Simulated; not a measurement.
Input file:

```
crystal:
  periodic: [false, false, false]
  atoms:
    - {symbol: O, position_ang: [0.000000, -0.000000, -0.023040]}
    - {symbol: Ge, position_ang: [-0.000000, 0.000000, 1.599530]}
basis:
  gaussian: {orbitals: def2-TZVPP}
hamiltonian: {xc: pbe0, dispersion: d4}
output: {orbitals: {seedname: orbitals}}
```

Launched as:

```sh
dft run in.yaml --threads 2 --pin off --events-out ev --progress --plain --max-ram 32768MiB --backend cpu
```

Geometry: PBE0-D4/def2-TZVP.

These are results of RKS PBE0-D4/def2-TZVPP, not measurements.

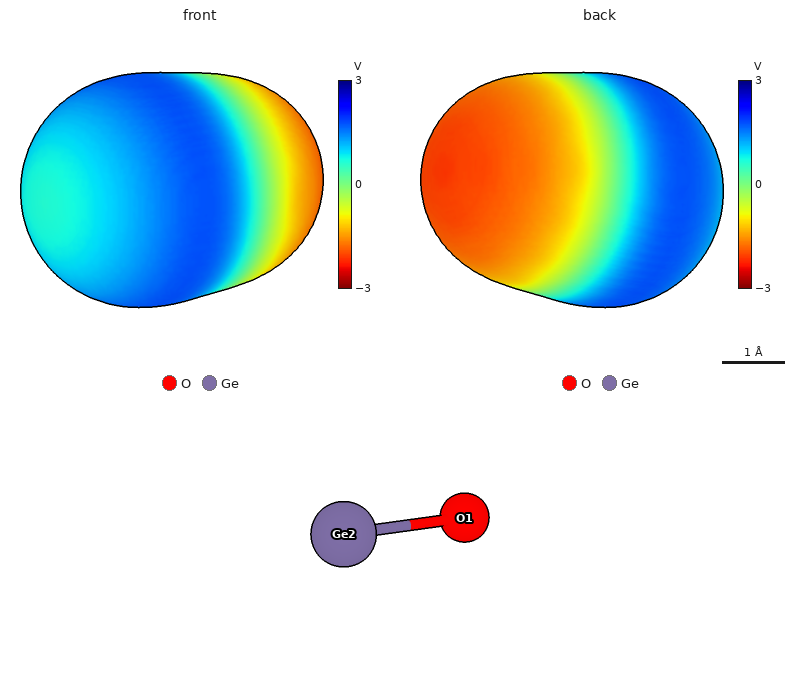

GeO (SMILES [O]=[Ge]). The molecular electrostatic potential painted on the density surface at 0.002 e/bohr³, seen from the front and from behind; red is negative and blue positive. The bare structure is drawn below in the same view.

> Which sites attract a positive test charge, and which a negative one?

A positive charge is drawn to the negative regions and a negative charge to the positive ones. The most negative region (about −2.1 V) lies over O1, the most positive (about +1.8 V) over Ge2. O1 is a likely acceptor of a hydrogen bond.

Timing: the PBE0-D4/def2-TZVPP single point behind this (2 atoms in its input) took 0.5 s of wall time on 2 threads of AMD EPYC 7R13. The host was shared, and the program was a development build.
